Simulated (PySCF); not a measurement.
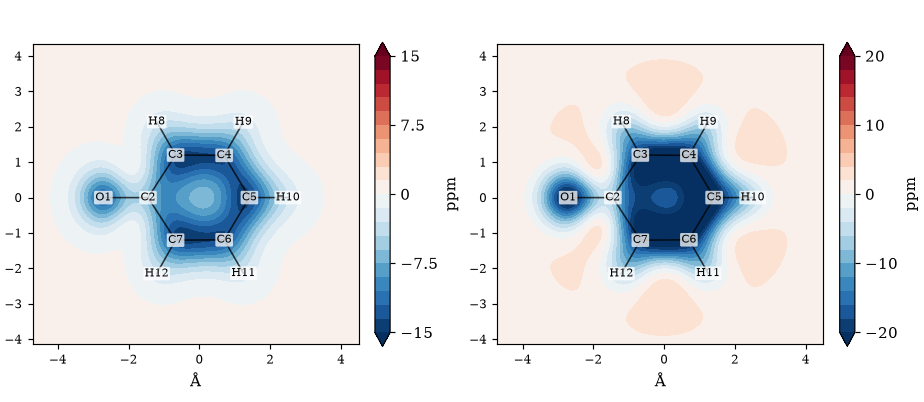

*C₆H₅O, charge −1, SMILES `[O-]c1ccccc1`. Isotropic NICS 1.0 Å above the plane of the 6-membered ring C2/C3/C4/C5/C6/C7 (left) and NICSzz (the component normal to the ring) 1.0 Å above the plane of the same ring (right); GIAO shieldings; atoms are projected onto the map; negative values mean shielding.*

Computed with PySCF, PBE0/def2-SVP, geometry: GFN2-xTB. The highest occupied Kohn–Sham orbital has positive energy, a self-interaction fault of such functionals for anions. No frequency check shows the geometry to be a minimum. The basis has no diffuse functions, which an anion needs.

Input

```python
import numpy as np
from pyscf import gto, scf, dft
from pyscf.prop import nmr
from pyscf.data import nist

def solve(mol, dm0=None, hcore=None):
    mf = (dft.UKS if mol.spin else dft.RKS)(mol, xc='pbe0')
    mf.grids.level = 3
    mf.conv_tol, mf.max_cycle = 1e-8, 80
    if hcore is not None:
        mf.get_hcore = lambda *args: hcore
    mf.kernel(dm0)
    if not mf.converged:
        mf = mf.newton().run(mf.mo_coeff, mf.mo_occ, max_cycle=30)
    assert mf.converged, 'SCF not converged'
    return mf

mol = gto.M(atom='''
O      2.32393     0.00004     0.00000
C      1.06266    -0.00001     0.00000
C      0.28437    -1.20238     0.00000
C     -1.08794    -1.19248     0.00000
C     -1.80183    -0.00001     0.00000
C     -1.08799     1.19243     0.00000
C      0.28431     1.20239     0.00000
H      0.81944    -2.14719     0.00000
H     -1.63223    -2.13651     0.00000
H     -2.88713     0.00003     0.00000
H     -1.63233     2.13644     0.00000
H      0.81935     2.14722     0.00000
''', basis='def2-svp', charge=-1, spin=0, verbose=4)
mf = solve(mol)
vxc = nmr.rks.get_vxc_giao  # smaller grid blocks
nmr.rks.get_vxc_giao = lambda *a, **k: vxc(*a, **{**k, 'max_memory': 300})
calc = nmr.RKS(mf)
calc.cphf = True
nuclei = calc.kernel()
mo1 = calc.mo10
# ring centres and points 1 angstrom above and below them
points = np.array([
    [-0.3911, -0.0000, 0.0000],
    [-0.3911, -0.0000, 1.0000],
    [-0.3911, -0.0000, -1.0000],
]) / nist.BOHR
mol.atom_coord = lambda i, unit='Bohr': points[i]
idx = range(len(points))
sigma = (calc.dia(shielding_nuc=idx) + calc.para(mo10=mo1, shielding_nuc=idx)[0]) * nist.ALPHA**2 * 1e6
for p, t in zip(points, sigma):
    print('NICS at %8.4f %8.4f %8.4f  %8.2f ppm' % (*(p * nist.BOHR), -t.trace() / 3))
occ = mf.mo_coeff[:, mf.mo_occ > 0]
dm1 = np.array([mf.mo_coeff @ (2 * x) @ occ.T for x in mo1])
np.savez('result.npz', sigma=sigma, nuclei=nuclei, dm0=mf.make_rdm1(), dm1=dm1, e=mf.e_tot, eps=mf.mo_energy, occ=mf.mo_occ)
```

Run with:

```sh
OMP_NUM_THREADS=1 python input.py
```

The run took 55 s on 1 thread of AMD EPYC 7571 (shared host), peak memory 0.76 GiB.

The script gives the values at the ring points; maps and scans were evaluated afterwards from its response orbitals, outside that time.

Q: What does the map say about the ring?

A: It is moderately diatropic (aromatic): NICS(0) = −4.8, NICS(1) = −6.8, NICS(1)zz = −16.9 ppm.
